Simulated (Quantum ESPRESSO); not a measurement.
# Complex bands of CaF2 (fluorite type) under compression and tension, part 3 of 4

Wanted: energy, gap and decay constants of CaF2 (fluorite type) over a range of lattice constants.

Quantum ESPRESSO 7.5; plane-wave DFT, PBE, GBRV ultrasoft pseudopotentials.

So far: The structure; Self-consistent run, a = 5.17 Å; Complex bands with pwcond.x, a = 5.17 Å; Ground state, a = 5.252 Å; Complex bands with pwcond.x, a = 5.252 Å.

## Step 6: Self-consistent run, a = 5.335 Å

File a2.scf.in:

```
&control
  prefix = 'a2.scf'
  outdir = './out'
  pseudo_dir = './pseudo'
  calculation = 'scf'
  tprnfor = .true.
/
&system
  ibrav = 0
  nat = 6
  ntyp = 2
  ecutwfc = 40
  ecutrho = 200
  occupations = 'fixed'
  nbnd = 28
/
&electrons
  conv_thr = 1e-09
  mixing_beta = 0.6
  electron_maxstep = 120
/
ATOMIC_SPECIES
  Ca  40.0780  ca_pbe_v1.uspp.F.UPF
  F   18.9984  f_pbe_v1.4.uspp.F.UPF
CELL_PARAMETERS angstrom
  3.77241467763023 0.00000000000000 0.00000000000000
  0.00000000000000 3.77241467763023 0.00000000000000
  0.00000000000000 0.00000000000000 5.33500000000000
ATOMIC_POSITIONS crystal
  Ca  0.000000000000 0.000000000000 0.000000000000
  F   0.500000000000 0.000000000000 0.250000000000
  F   0.000000000000 0.500000000000 0.250000000000
  Ca  0.500000000000 0.500000000000 0.500000000000
  F   0.500000000000 0.000000000000 0.750000000000
  F   0.000000000000 0.500000000000 0.750000000000
K_POINTS automatic
  6 6 6 0 0 0
```

Command:

```console
$ OMP_NUM_THREADS=1 mpirun -n 4 pw.x -nk 4 -in a2.scf.in > a2.scf.out
```

Output:

```text
[banner, memory and clock lines left out]
Program PWSCF v.7.5 starts
[...]
Message from routine setup:
[...]
number of electrons       =        48.00
     number of Kohn-Sham states=           28
     kinetic-energy cutoff     =      40.0000  Ry
     charge density cutoff     =     200.0000  Ry
[...]
number of k points=    40
[...]
Dense  grid:    24329 G-vectors     FFT dimensions: (  36,  36,  45)
[...]
Starting wfcs are   36 randomized atomic wfcs
[...]
estimated scf accuracy    <       0.67011775 Ry
[...]
estimated scf accuracy    <       0.29973084 Ry
[...]
estimated scf accuracy    <       0.00585468 Ry
[...]
estimated scf accuracy    <       0.00260805 Ry
[...]
estimated scf accuracy    <       0.00001322 Ry
[...]
estimated scf accuracy    <       0.00000078 Ry
[...]
estimated scf accuracy    <       0.00000060 Ry
[...]
estimated scf accuracy    <       0.00000054 Ry
[...]
estimated scf accuracy    <       0.00000003 Ry
[...]
estimated scf accuracy    <          1.7E-09 Ry
[...]
highest occupied, lowest unoccupied level (ev):     4.0827   11.8049
!    total energy              =    -345.40356365 Ry
     estimated scf accuracy    <          4.4E-10 Ry
[...]
one-electron contribution =    -127.63744805 Ry
     hartree contribution      =      89.94694884 Ry
     xc contribution           =     -61.89342044 Ry
     ewald contribution        =    -245.81964400 Ry
     convergence has been achieved in  11 iterations
[...]
Total force =     0.000002     Total SCF correction =     0.000000
[...]
```

Wall time 13 s (4 MPI ranks of Arm Neoverse V1, shared host); peak memory 0.33 GiB; 50 s of CPU time.

Numbers from this step:

```
free energy                          : -4699.4549 eV
valence top, on the run's zero       : 4.083 eV
conduction bottom, on the run's zero : 11.80 eV
gap by band count                    : 7.722 eV
```

The run needed 11 iterations to bring the estimated error under 1e-09 Ry.

## Step 7: Complex band structure, a = 5.335 Å

File a2.cbs.in:

```
&inputcond
  outdir = './out'
  prefixl = 'a2.scf'
  band_file = 'a2.cbs'
  ikind = 0
  ewind = 4.0
  epsproj = 1e-05
  nz1 = 7
  energy0 = 9.45
  denergy = -0.15
/
3
  0.00000000 0.00000000 1.00000000
  0.50000000 0.00000000 1.00000000
  0.50000000 0.50000000 1.00000000
71
```

Command:

```console
$ OMP_NUM_THREADS=1 mpirun -n 4 pwcond.x -in a2.cbs.in > a2.cbs.out
```

Output:

```text
[banner, memory and clock lines left out]
Program PWCOND v.7.5 starts
[citation notice left out]

[...]
./out/a2.scf.save/

     IMPORTANT: XC functional enforced from input :
     Exchange-correlation= PBE
                           (   1   4   3   4   0   0   0)
     Any further DFT definition will be discarded
     Please, verify this is what you really want

     Check: negative core charge=   -0.000001
     Reading collected, re-writing distributed wavefunctions

===== INPUT FILE containing the left lead =====

     GEOMETRY:

[...]
Right moving states:
   k1(2pi/a)   k2(2pi/a)   E-Ef (eV)
  -0.3977956  -0.0000000  -0.9000000
  -0.3977956  -0.0000000  -0.9000000
 Left moving states:
   k1(2pi/a)   k2(2pi/a)   E-Ef (eV)
   0.3977956  -0.0000000  -0.9000000
   0.3977956  -0.0000000  -0.9000000

---  E-Ef =   -1.0500000  k =    0.5000000   0.5000000
---  ie =         71  ik =          3
 Nchannels of the left tip =            2
 Right moving states:
   k1(2pi/a)   k2(2pi/a)   E-Ef (eV)
  -0.4693361  -0.0000000  -1.0500000
  -0.4693361  -0.0000000  -1.0500000
 Left moving states:
   k1(2pi/a)   k2(2pi/a)   E-Ef (eV)
   0.4693361  -0.0000000  -1.0500000
   0.4693361  -0.0000000  -1.0500000

[...]
```

The job ended after 2.9 min (4 MPI ranks; peak memory 0.26 GiB; 11 min of CPU time).

This step gave:

| Quantity | Value |
| --- | --- |
| peak of the smallest κ at the zone centre | 0.531 Å⁻¹ |
| energy of the peak at the zone centre | 3.6 eV |
| peak of the smallest κ at (1/2, 0) | 0.721 Å⁻¹ |
| peak of the smallest κ at (1/2, 1/2) | 0.882 Å⁻¹ |

## Step 8: SCF with pw.x, a = 5.417 Å

a3.scf.in is the input of step 6 with these lines changed:

```diff
@@ -1,3 +1,3 @@
 &control
-  prefix = 'a2.scf'
+  prefix = 'a3.scf'
   outdir = './out'
@@ -25,5 +25,5 @@
 CELL_PARAMETERS angstrom
-  3.77241467763023 0.00000000000000 0.00000000000000
-  0.00000000000000 3.77241467763023 0.00000000000000
-  0.00000000000000 0.00000000000000 5.33500000000000
+  3.83039743368753 0.00000000000000 0.00000000000000
+  0.00000000000000 3.83039743368753 0.00000000000000
+  0.00000000000000 0.00000000000000 5.41700000000000
 ATOMIC_POSITIONS crystal
```

Command:

```console
$ OMP_NUM_THREADS=1 mpirun -n 4 pw.x -nk 4 -in a3.scf.in > a3.scf.out
```

Output:

```text
[banner, memory and clock lines left out]
Program PWSCF v.7.5 starts
[...]
Message from routine setup:
[...]
number of electrons       =        48.00
     number of Kohn-Sham states=           28
     kinetic-energy cutoff     =      40.0000  Ry
     charge density cutoff     =     200.0000  Ry
[...]
number of k points=    40
[...]
Dense  grid:    25523 G-vectors     FFT dimensions: (  36,  36,  48)
[...]
Starting wfcs are   36 randomized atomic wfcs
[...]
estimated scf accuracy    <       0.68100748 Ry
[...]
estimated scf accuracy    <       0.32551586 Ry
[...]
estimated scf accuracy    <       0.00605311 Ry
[...]
estimated scf accuracy    <       0.00296194 Ry
[...]
estimated scf accuracy    <       0.00000839 Ry
[...]
estimated scf accuracy    <       0.00000105 Ry
[...]
estimated scf accuracy    <       0.00000075 Ry
[...]
estimated scf accuracy    <       0.00000042 Ry
[...]
estimated scf accuracy    <       0.00000002 Ry
[...]
estimated scf accuracy    <          2.2E-09 Ry
[...]
highest occupied, lowest unoccupied level (ev):     3.6140   11.0535
!    total energy              =    -345.41463265 Ry
     estimated scf accuracy    <          3.0E-10 Ry
[...]
one-electron contribution =    -133.43313674 Ry
     hartree contribution      =      91.90486122 Ry
     xc contribution           =     -61.78781536 Ry
     ewald contribution        =    -242.09854176 Ry
     convergence has been achieved in  11 iterations
[...]
Total force =     0.000000     Total SCF correction =     0.000000
[...]
```

Elapsed: 13 s, on 4 MPI ranks; peak memory 0.33 GiB; 53 s of CPU time.

Read from the output:

| Item | Value |
| --- | --- |
| free energy | -4699.6055 eV |
| valence top, on the run's zero | 3.614 eV |
| conduction bottom, on the run's zero | 11.05 eV |
| gap by band count | 7.439 eV |

## Step 9: Complex band structure, a = 5.417 Å

a3.cbs.in is the input of step 7 with these lines changed:

```diff
@@ -2,4 +2,4 @@
   outdir = './out'
-  prefixl = 'a2.scf'
-  band_file = 'a2.cbs'
+  prefixl = 'a3.scf'
+  band_file = 'a3.cbs'
   ikind = 0
```

Command:

```console
$ OMP_NUM_THREADS=1 mpirun -n 4 pwcond.x -in a3.cbs.in > a3.cbs.out
```

Output:

```text
[banner, memory and clock lines left out]
Program PWCOND v.7.5 starts
[citation notice left out]

[...]
./out/a3.scf.save/

     IMPORTANT: XC functional enforced from input :
     Exchange-correlation= PBE
                           (   1   4   3   4   0   0   0)
     Any further DFT definition will be discarded
     Please, verify this is what you really want

     Check: negative core charge=   -0.000001
     Reading collected, re-writing distributed wavefunctions

===== INPUT FILE containing the left lead =====

     GEOMETRY:

[...]
Right moving states:
   k1(2pi/a)   k2(2pi/a)   E-Ef (eV)
  -0.4188099   0.0000000  -0.9000000
  -0.4188099   0.0000000  -0.9000000
 Left moving states:
   k1(2pi/a)   k2(2pi/a)   E-Ef (eV)
   0.4188099  -0.0000000  -0.9000000
   0.4188099  -0.0000000  -0.9000000

---  E-Ef =   -1.0500000  k =    0.5000000   0.5000000
---  ie =         71  ik =          3
 Nchannels of the left tip =            2
 Right moving states:
   k1(2pi/a)   k2(2pi/a)   E-Ef (eV)
  -0.4919216   0.0000000  -1.0500000
  -0.4919216   0.0000000  -1.0500000
 Left moving states:
   k1(2pi/a)   k2(2pi/a)   E-Ef (eV)
   0.4919216  -0.0000000  -1.0500000
   0.4919216  -0.0000000  -1.0500000

[...]
```

Elapsed: 3.7 min, on 4 MPI ranks; peak memory 0.3 GiB; 15 min of CPU time.

This step gave:

```
peak of the smallest κ at the zone centre : 0.525 Å⁻¹
energy of the peak at the zone centre     : 3.45 eV
peak of the smallest κ at (1/2, 0)        : 0.716 Å⁻¹
peak of the smallest κ at (1/2, 1/2)      : 0.875 Å⁻¹
```

## Step 10: SCF with pw.x, a = 5.5 Å

a4.scf.in is the input of step 8 with these lines changed:

```diff
@@ -1,3 +1,3 @@
 &control
-  prefix = 'a3.scf'
+  prefix = 'a4.scf'
   outdir = './out'
@@ -25,5 +25,5 @@
 CELL_PARAMETERS angstrom
-  3.83039743368753 0.00000000000000 0.00000000000000
-  0.00000000000000 3.83039743368753 0.00000000000000
-  0.00000000000000 0.00000000000000 5.41700000000000
+  3.88908729652601 0.00000000000000 0.00000000000000
+  0.00000000000000 3.88908729652601 0.00000000000000
+  0.00000000000000 0.00000000000000 5.50000000000000
 ATOMIC_POSITIONS crystal
```

Command:

```console
$ OMP_NUM_THREADS=1 mpirun -n 4 pw.x -nk 4 -in a4.scf.in > a4.scf.out
```

Output:

```text
[banner, memory and clock lines left out]
Program PWSCF v.7.5 starts
[...]
Message from routine setup:
[...]
number of electrons       =        48.00
     number of Kohn-Sham states=           28
     kinetic-energy cutoff     =      40.0000  Ry
     charge density cutoff     =     200.0000  Ry
[...]
number of k points=    40
[...]
Dense  grid:    26867 G-vectors     FFT dimensions: (  36,  36,  48)
[...]
Starting wfcs are   36 randomized atomic wfcs
[...]
estimated scf accuracy    <       0.69496080 Ry
[...]
estimated scf accuracy    <       0.35334713 Ry
[...]
estimated scf accuracy    <       0.00626095 Ry
[...]
estimated scf accuracy    <       0.00332665 Ry
[...]
estimated scf accuracy    <       0.00001135 Ry
[...]
estimated scf accuracy    <       0.00000151 Ry
[...]
estimated scf accuracy    <       0.00000126 Ry
[...]
estimated scf accuracy    <       0.00000047 Ry
[...]
estimated scf accuracy    <       0.00000002 Ry
[...]
estimated scf accuracy    <          1.9E-09 Ry
[...]
highest occupied, lowest unoccupied level (ev):     3.1714   10.3379
!    total energy              =    -345.41861077 Ry
     estimated scf accuracy    <          4.4E-10 Ry
[...]
one-electron contribution =    -139.15163168 Ry
     hartree contribution      =      93.86733938 Ry
     xc contribution           =     -61.68926380 Ry
     ewald contribution        =    -238.44505468 Ry
     convergence has been achieved in  11 iterations
[...]
Total force =     0.000000     Total SCF correction =     0.000000
[...]
```

Elapsed: 13 s, on 4 MPI ranks; peak memory 0.34 GiB; 54 s of CPU time.

This step gave:

* free energy: -4699.6596 eV
* valence top, on the run's zero: 3.171 eV
* conduction bottom, on the run's zero: 10.34 eV
* gap by band count: 7.167 eV

## Step 11: Complex band structure, a = 5.5 Å

a4.cbs.in is the input of step 9 with these lines changed:

```diff
@@ -2,4 +2,4 @@
   outdir = './out'
-  prefixl = 'a3.scf'
-  band_file = 'a3.cbs'
+  prefixl = 'a4.scf'
+  band_file = 'a4.cbs'
   ikind = 0
```

Command:

```console
$ OMP_NUM_THREADS=1 mpirun -n 4 pwcond.x -in a4.cbs.in > a4.cbs.out
```

Output:

```text
[banner, memory and clock lines left out]
Program PWCOND v.7.5 starts
[citation notice left out]

[...]
./out/a4.scf.save/

     IMPORTANT: XC functional enforced from input :
     Exchange-correlation= PBE
                           (   1   4   3   4   0   0   0)
     Any further DFT definition will be discarded
     Please, verify this is what you really want

     Check: negative core charge=   -0.000001
     Reading collected, re-writing distributed wavefunctions

===== INPUT FILE containing the left lead =====

     GEOMETRY:

[...]
Right moving states:
   k1(2pi/a)   k2(2pi/a)   E-Ef (eV)
  -0.4403908  -0.0000000  -0.9000000
  -0.4403908  -0.0000000  -0.9000000
 Left moving states:
   k1(2pi/a)   k2(2pi/a)   E-Ef (eV)
   0.4403908   0.0000000  -0.9000000
   0.4403908   0.0000000  -0.9000000

---  E-Ef =   -1.0500000  k =    0.5000000   0.5000000
---  ie =         71  ik =          3
 Nchannels of the left tip =            2
 Right moving states:
   k1(2pi/a)   k2(2pi/a)   E-Ef (eV)
   0.4842604  -0.0000000  -1.0500000
   0.4842604  -0.0000000  -1.0500000
 Left moving states:
   k1(2pi/a)   k2(2pi/a)   E-Ef (eV)
  -0.4842604   0.0000000  -1.0500000
  -0.4842604   0.0000000  -1.0500000

[...]
```

The job ended after 4 min (4 MPI ranks; peak memory 0.31 GiB; 16 min of CPU time).

Read from the output:

| Property | Result |
| --- | --- |
| peak of the smallest κ at the zone centre | 0.52 Å⁻¹ |
| energy of the peak at the zone centre | 3.3 eV |
| peak of the smallest κ at (1/2, 0) | 0.71 Å⁻¹ |
| peak of the smallest κ at (1/2, 1/2) | 0.869 Å⁻¹ |

K across = (0, 0) in the cell's reciprocal vectors; values within 0.0025 1/Å of each other count once, columns are sorted by size at each energy, a dash where no further value was kept. Im kz of the slowest decaying states against energy, zero at the highest filled level of the SCF mesh:

```csv
energy (eV),decay 1 (Å⁻¹),decay 2 (Å⁻¹),decay 3 (Å⁻¹)
-1.05,0.484,0.856,1.34
0.00,0.202,0.605,1.28
1.05,0.409,0.423,0.941
1.95,0.482,0.529,1.05
3.00,0.517,0.595,1.08
4.05,0.513,0.626,1.00
4.95,0.475,0.631,0.91
6.00,0.378,0.614,0.777
7.05,0.128,0.567,0.584
7.95,0.217,0.49,0.689
9.00,0.038,0.241,0.292
```

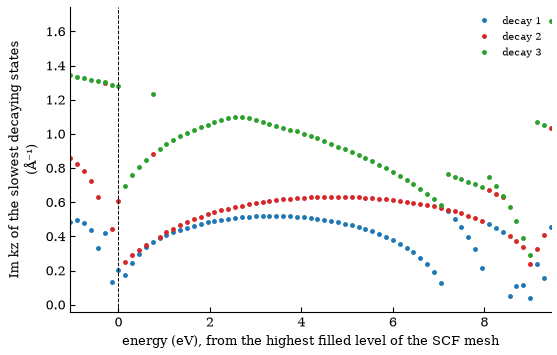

Im kz of the slowest decaying states against energy.

## Step 12: SCF with pw.x, a = 5.582 Å

a5.scf.in is the input of step 10 with these lines changed:

```diff
@@ -1,3 +1,3 @@
 &control
-  prefix = 'a4.scf'
+  prefix = 'a5.scf'
   outdir = './out'
@@ -25,5 +25,5 @@
 CELL_PARAMETERS angstrom
-  3.88908729652601 0.00000000000000 0.00000000000000
-  0.00000000000000 3.88908729652601 0.00000000000000
-  0.00000000000000 0.00000000000000 5.50000000000000
+  3.94707005258331 0.00000000000000 0.00000000000000
+  0.00000000000000 3.94707005258331 0.00000000000000
+  0.00000000000000 0.00000000000000 5.58200000000000
 ATOMIC_POSITIONS crystal
```

Command:

```console
$ OMP_NUM_THREADS=1 mpirun -n 4 pw.x -nk 4 -in a5.scf.in > a5.scf.out
```

Output:

```text
[banner, memory and clock lines left out]
Program PWSCF v.7.5 starts
[...]
Message from routine setup:
[...]
number of electrons       =        48.00
     number of Kohn-Sham states=           28
     kinetic-energy cutoff     =      40.0000  Ry
     charge density cutoff     =     200.0000  Ry
[...]
number of k points=    40
[...]
Dense  grid:    28051 G-vectors     FFT dimensions: (  36,  36,  48)
[...]
Starting wfcs are   36 randomized atomic wfcs
[...]
estimated scf accuracy    <       0.71144674 Ry
[...]
estimated scf accuracy    <       0.38541903 Ry
[...]
estimated scf accuracy    <       0.00648032 Ry
[...]
estimated scf accuracy    <       0.00375189 Ry
[...]
estimated scf accuracy    <       0.00006237 Ry
[...]
estimated scf accuracy    <       0.00000239 Ry
[...]
estimated scf accuracy    <       0.00000192 Ry
[...]
estimated scf accuracy    <       0.00000013 Ry
[...]
estimated scf accuracy    <       0.00000001 Ry
[...]
highest occupied, lowest unoccupied level (ev):     2.7618    9.6730
!    total energy              =    -345.41643178 Ry
     estimated scf accuracy    <          1.4E-10 Ry
[...]
one-electron contribution =    -144.66095783 Ry
     hartree contribution      =      95.78621609 Ry
     xc contribution           =     -61.59941116 Ry
     ewald contribution        =    -234.94227888 Ry
     convergence has been achieved in  10 iterations
[...]
Total force =     0.000000     Total SCF correction =     0.000002
[...]
```

The job ended after 12 s (4 MPI ranks; peak memory 0.35 GiB).

This step gave:

| Quantity | Value |
| --- | --- |
| free energy | -4699.6300 eV |
| valence top, on the run's zero | 2.762 eV |
| conduction bottom, on the run's zero | 9.673 eV |
| gap by band count | 6.911 eV |

## Step 13: Complex band structure, a = 5.582 Å

a5.cbs.in is the input of step 11 with these lines changed:

```diff
@@ -2,4 +2,4 @@
   outdir = './out'
-  prefixl = 'a4.scf'
-  band_file = 'a4.cbs'
+  prefixl = 'a5.scf'
+  band_file = 'a5.cbs'
   ikind = 0
```

Command:

```console
$ OMP_NUM_THREADS=1 mpirun -n 4 pwcond.x -in a5.cbs.in > a5.cbs.out
```

Output:

```text
[banner, memory and clock lines left out]
Program PWCOND v.7.5 starts
[citation notice left out]

[...]
./out/a5.scf.save/

     IMPORTANT: XC functional enforced from input :
     Exchange-correlation= PBE
                           (   1   4   3   4   0   0   0)
     Any further DFT definition will be discarded
     Please, verify this is what you really want

     Check: negative core charge=   -0.000001
     Reading collected, re-writing distributed wavefunctions

===== INPUT FILE containing the left lead =====

     GEOMETRY:

[...]
Right moving states:
   k1(2pi/a)   k2(2pi/a)   E-Ef (eV)
  -0.4627758  -0.0000000  -0.9000000
  -0.4627758  -0.0000000  -0.9000000
 Left moving states:
   k1(2pi/a)   k2(2pi/a)   E-Ef (eV)
   0.4627758  -0.0000000  -0.9000000
   0.4627758  -0.0000000  -0.9000000

---  E-Ef =   -1.0500000  k =    0.5000000   0.5000000
---  ie =         71  ik =          3
 Nchannels of the left tip =            2
 Right moving states:
   k1(2pi/a)   k2(2pi/a)   E-Ef (eV)
   0.4589603  -0.0000000  -1.0500000
   0.4589603  -0.0000000  -1.0500000
 Left moving states:
   k1(2pi/a)   k2(2pi/a)   E-Ef (eV)
  -0.4589603  -0.0000000  -1.0500000
  -0.4589603  -0.0000000  -1.0500000

[...]
```

Run time: 4.2 min. Hardware: 4 MPI ranks; peak memory 0.31 GiB; 17 min of CPU time.

This step gave:

* peak of the smallest κ at the zone centre: 0.515 Å⁻¹
* energy of the peak at the zone centre: 3.15 eV
* peak of the smallest κ at (1/2, 0): 0.705 Å⁻¹
* peak of the smallest κ at (1/2, 1/2): 0.864 Å⁻¹

## Step 14: Self-consistent run, a = 5.665 Å

a6.scf.in is the input of step 12 with these lines changed:

```diff
@@ -1,3 +1,3 @@
 &control
-  prefix = 'a5.scf'
+  prefix = 'a6.scf'
   outdir = './out'
@@ -25,5 +25,5 @@
 CELL_PARAMETERS angstrom
-  3.94707005258331 0.00000000000000 0.00000000000000
-  0.00000000000000 3.94707005258331 0.00000000000000
-  0.00000000000000 0.00000000000000 5.58200000000000
+  4.00575991542179 0.00000000000000 0.00000000000000
+  0.00000000000000 4.00575991542179 0.00000000000000
+  0.00000000000000 0.00000000000000 5.66500000000000
 ATOMIC_POSITIONS crystal
```

Command:

```console
$ OMP_NUM_THREADS=1 mpirun -n 4 pw.x -nk 4 -in a6.scf.in > a6.scf.out
```

Output:

```text
[banner, memory and clock lines left out]
Program PWSCF v.7.5 starts
[...]
Message from routine setup:
[...]
number of electrons       =        48.00
     number of Kohn-Sham states=           28
     kinetic-energy cutoff     =      40.0000  Ry
     charge density cutoff     =     200.0000  Ry
[...]
number of k points=    40
[...]
Dense  grid:    29221 G-vectors     FFT dimensions: (  36,  36,  50)
[...]
Starting wfcs are   36 randomized atomic wfcs
[...]
estimated scf accuracy    <       0.73143546 Ry
[...]
estimated scf accuracy    <       0.41781544 Ry
[...]
estimated scf accuracy    <       0.00673847 Ry
[...]
estimated scf accuracy    <       0.00419622 Ry
[...]
estimated scf accuracy    <       0.00032001 Ry
[...]
estimated scf accuracy    <       0.00000491 Ry
[...]
estimated scf accuracy    <       0.00000293 Ry
[...]
estimated scf accuracy    <       0.00000029 Ry
[...]
estimated scf accuracy    <       0.00000003 Ry
[...]
estimated scf accuracy    <          2.1E-09 Ry
[...]
highest occupied, lowest unoccupied level (ev):     2.3747    9.0397
!    total energy              =    -345.40897115 Ry
     estimated scf accuracy    <          2.1E-10 Ry
[...]
one-electron contribution =    -150.10114952 Ry
     hartree contribution      =      97.70764714 Ry
     xc contribution           =     -61.51541568 Ry
     ewald contribution        =    -231.50005309 Ry
     convergence has been achieved in  11 iterations
[...]
Total force =     0.000000     Total SCF correction =     0.000001
[...]
```

Elapsed: 13 s, on 4 MPI ranks; peak memory 0.37 GiB; 52 s of CPU time.

Numbers from this step:

```
free energy                          : -4699.5285 eV
valence top, on the run's zero       : 2.375 eV
conduction bottom, on the run's zero : 9.040 eV
gap by band count                    : 6.665 eV
```

(Part 3 of 4 ends here.)

[Logs are printed without paths, hosts, clocks, repeated set-up lines and the standing remarks that a program may print on its own settings, such as how far it seeks lower states.]

[Hosts, paths, dates, database ids (printed as entryN), source tags and the programs' standing remarks are cut or masked in the printed files.]

[Maps of the electrostatic potential energy from the unnamed code leave out the sawtooth potential of an applied field or a dipole correction, so their vacuum need not be flat; planar profiles and work functions include it.]
